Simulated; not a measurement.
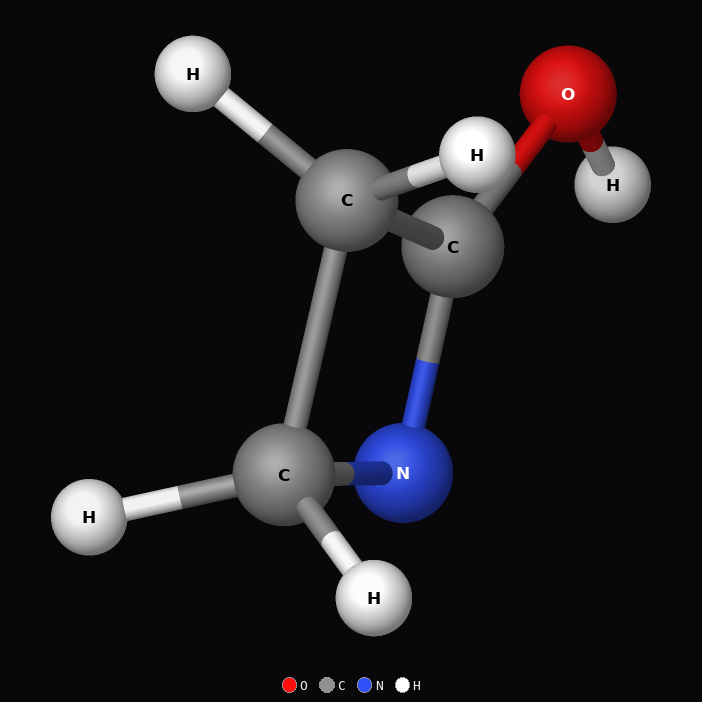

The picture shows the input geometry.

The calculation was set up as follows.

```yaml
crystal:
  periodic: [false, false, false]
  atoms:
    - {symbol: O, position_ang: [-1.072995, 1.811395, -0.123093]}
    - {symbol: C, position_ang: [-0.482226, 0.624003, -0.169686]}
    - {symbol: N, position_ang: [-0.691099, -0.350952, -0.968937]}
    - {symbol: C, position_ang: [0.367828, -1.126159, -0.261051]}
    - {symbol: C, position_ang: [0.597568, 0.072326, 0.691798]}
    - {symbol: H, position_ang: [-1.731919, 1.836662, -0.831015]}
    - {symbol: H, position_ang: [1.210582, -1.377548, -0.907748]}
    - {symbol: H, position_ang: [-0.016668, -2.032020, 0.211411]}
    - {symbol: H, position_ang: [0.337634, -0.081499, 1.739967]}
    - {symbol: H, position_ang: [1.564294, 0.572692, 0.621354]}
basis:
  gaussian: {orbitals: def2-SVP}
hamiltonian: {xc: {name: PBE}, dispersion: d3bjatm}
md: {timestep: 2 fs, n_steps: 50, ensemble: nvt_nose_hoover, temperature: 700, initial_velocities: maxwell_boltzmann, seed: 64}
```

It was started with:

```sh
dft run in.yaml --threads 2 --pin off --events-out ev --progress --plain --max-ram 4352MiB
```

What the program printed (its end):

```
mean field -6714.73434976 eV, -246.7619359433 hartree, gradient 1.9e-5 eV, S^2 0.000000; 1 other end points of the search recorded, 0 dependent functions left out
the calculation of the forces begins
reference -6714.73437843 eV, -246.7619369968 hartree; 19, 19 occupied and 76, 76 virtual orbitals, 1079 factors
md step    50: t =   100.00 fs  T =   419.9 K  F+E_penalty+E_count = -6714.91133810 eV  E_kin = 0.434228 eV  conserved = -6714.68424236 eV  (52 SCF iters, 3 dispersion substeps)
Total energy: -6714.91136676 eV, -246.7684411981 hartree
Atom 0 at    -1.016815     1.846210    -0.157058 Å, force    -0.695411    -1.475070    -0.829369 eV/Å
Atom 1 at    -0.559908     0.562311    -0.081817 Å, force    -0.416044     2.159078    -0.197936 eV/Å
Atom 2 at    -0.729952    -0.364770    -0.956709 Å, force     0.322085    -0.508132    -0.813656 eV/Å
Atom 3 at     0.422344    -1.072071    -0.308524 Å, force    -0.125969    -3.369048     0.414847 eV/Å
Atom 4 at     0.547571     0.049073     0.710383 Å, force    -0.715704    -0.889558     3.263690 eV/Å
Atom 5 at    -1.491655     1.745547    -1.037719 Å, force     0.095138     0.733832     0.721827 eV/Å
Atom 6 at     1.397022    -1.194299    -0.917944 Å, force    -1.320405     0.133874     0.240467 eV/Å
Atom 7 at     0.115011    -2.148589     0.095969 Å, force     0.612736     1.729341    -0.637068 eV/Å
Atom 8 at     0.459076    -0.071213     1.893538 Å, force     0.093454    -0.033599    -2.177869 eV/Å
Atom 9 at     1.404460     0.593955     0.466501 Å, force     2.150120     1.519283     0.015067 eV/Å
Dipole moment:     0.216045     0.061040     0.139144 e Å
```

The run converged.

Cost: the run behind this (10 atoms in its input) took 51 s on 2 threads of Intel Xeon Platinum 8488C. The host was shared, and the program was a development build.
